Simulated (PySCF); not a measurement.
# Single-point calculation, with input and output: C₄H₄N₂ (charge +1)

- system: C₄H₄N₂ (pyridazine), charge +1, multiplicity 2
- method: r2SCAN/def2-SVP, UKS (PySCF 2.14.0)

The geometry is that of the parent species in another charge or spin state. The geometry comes from this level: GFN2-xTB.

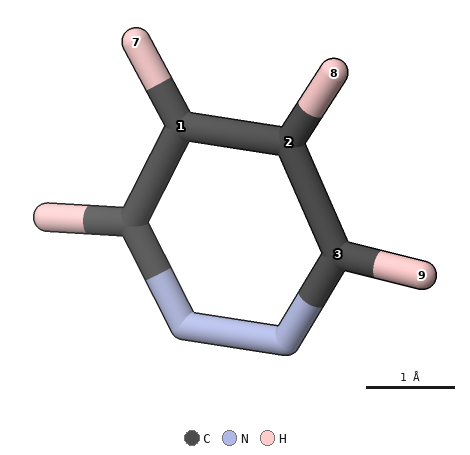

**Figure 1.** The input geometry (stick view, seen at a tilt; atoms are numbered from 1 in the order of the input). Bond lengths as drawn: C–C 1.38 to 1.39 Å, C–H 1.08 Å, C–N 1.32 Å and N–N 1.30 Å.

### Input (input.py)
```python
from pyscf import gto, dft

mol = gto.Mole()
mol.atom = '''
C      1.523308    -0.569242    -1.184934
C      0.182396    -1.909115     0.607793
C     -1.736091    -0.613953     1.865632
N     -2.284093     1.772525     1.402290
N     -1.023249     3.032670    -0.284045
C      0.821048     1.942922    -1.556227
H      3.044311    -1.411833    -2.252346
H      0.588102    -3.864849     1.025063
H     -2.885253    -1.513746     3.294397
H      1.769521     3.134621    -2.917624
'''
mol.charge = 1
mol.unit = 'bohr'
mol.basis = 'def2-svp'
mol.spin = 1
mol.max_memory = 1860
mol.verbose = 3
mol.build()

mf = dft.UKS(mol)
mf.xc = 'r2scan'
mf.conv_tol = 1e-10
mf.grids.level = 5
mf.kernel()
if not mf.converged:
    mf = mf.newton().run(mf.mo_coeff, mf.mo_occ)

e_tot = mf.e_tot
print('E = %.10f Eh' % e_tot)
```

Run on 1 thread of Arm Neoverse V2, 24 GiB of memory available, shared host.

Launch command:
```bash
OMP_NUM_THREADS=1 python input.py
```

### Log
```
[file] SyntaxWarning: invalid escape sequence '\W'
  S = {(paw_set(r)[0], bool(re.search(r"spin_orbit\W+true|paw_fr", str((r.get("files") or {}).get("input") or "")) or re.search("(?i)spin.orbit\W+(value\W+)?(true|yes)|value\W+spin-orbit", json.dumps(r.get("inputs"), default=str)))) for r in records}

WARN: HOMO -0.269810120849837 >= LUMO -0.269810120849836

converged SCF energy = -263.619170271814  <S^2> = 0.75743591  2S+1 = 2.0074221
E = -263.6191702718 Eh
```

### Key numbers

- outcome: converged
- total energy: −263.619170 hartree
- basis functions: 104
- ⟨S²⟩: 0.757
- wall time: 2.6 min
- peak memory: 0.62 GiB

### Remarks

Further notes kept with the run: dipole of an ion depends on the origin.
